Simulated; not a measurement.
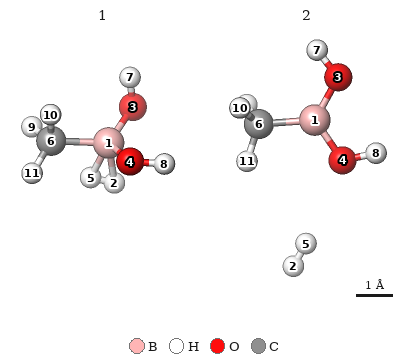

Two geometries of CH7BO2 (started from a transition state, displaced along its imaginary mode), drawn at one scale. One is the start of a relaxation, the other its converged end. A ball-and-stick model, seen at a tilt.

Computed with RKS PBE0-D4/def2-TZVP. Settings: force threshold 0.005 eV/Å; at most 200 steps.

Which one is relaxed?

Answer. Structure 2 is the relaxed one. After 72 accepted moves (87 points after the start) the energy has fallen by 1.889 eV. Largest force component: 3.3 eV/Å at the start, 0.0046 eV/Å at the end. The line search rejected the trial steps at points 13, 16, 18, 24, 36, 47, 53, 54 and more of the run, counted from 0. The forces were under the threshold at step 70 (counted from 0), but the run went on from there. The atom that moves furthest after the best rigid fit is H2 (2.44 Å). By element the largest moves are H 2.44 Å, O 1.44 Å, B 0.67 Å, C 0.49 Å. Some distances before and after: B1–H2 1.506 → 4.213 Å, B1–H5 1.370 → 3.521 Å, B1–O3 1.433 → 1.372 Å, B1–O4 1.413 → 1.363 Å. Bonds break, among them: B1–H5 (1.37 → 3.52 Å). Bond angles that change, for instance: B1–C6–H10 95.4° → 111.4°, O4–B1–C6 112.0° → 119.8°, B1–O3–H7 106.4° → 113.5°. The run took 2.4 min on 4 threads of Arm Neoverse V1 (shared host).
